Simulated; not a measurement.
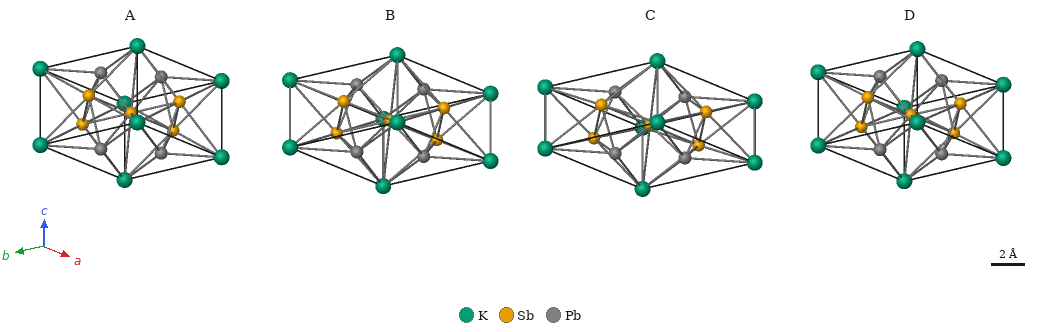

4 geometries from one relaxation of crystalline KSb3Pb2 (built on the ScCo3B2-191 type type), in shuffled order. The picture is a ball-and-stick view of the cell of the calculation, seen from a free direction.

All numbers below come from an electronic-structure code, DFT, PBEsol, plane waves, PAW. Set-up: plane-wave cutoff 420 eV; k-point mesh 6 × 6 × 6; occupations fermi dirac; smearing width 0.03 eV; no spin polarisation; cell and atoms relaxed; force threshold 0.01 eV/Å; at most 120 steps.

Put them in the order of the run, from the start to the converged end.

C, B, D, A. They are steps 0, 2, 4, 11, at +144 meV per atom, +78.6 meV per atom, +22.7 meV per atom relative to the last. After 9 accepted moves (11 points after the start) the energy has fallen by 144 meV per atom. All forces vanish by symmetry, so only the cell relaxes. Pressure: 1.16 GPa at the start and 0.00 GPa at the end. At 2 points the geometry stayed and the basis and grid were re-selected for the new cell (energy shift of 10.0 meV per atom at most each time). No atom moves by more than 0.005 Å relative to the cell. The volume changes by −6.8 %, with a = b 7.385 → 6.389 Å (−13.5 %), c 4.451 → 5.542 Å (+24.5 %). Near-neighbour distances that change, for instance: K–K 4.451 → 5.542 Å, K–Pb 4.264 → 3.688 Å, Sb–Sb 3.692 → 3.194 Å, Pb–Sb 3.082 → 3.329 Å. Among the angles between lasting bonds that change: Pb–Sb–Pb 87.5° → 67.3°, Pb–Sb–Pb 92.5° → 112.7°. The space group stays P6/mmm (No. 191). Cost: 72 s on 2 threads of Arm Neoverse V2, with other jobs on the host, peak memory 0.63 GiB.
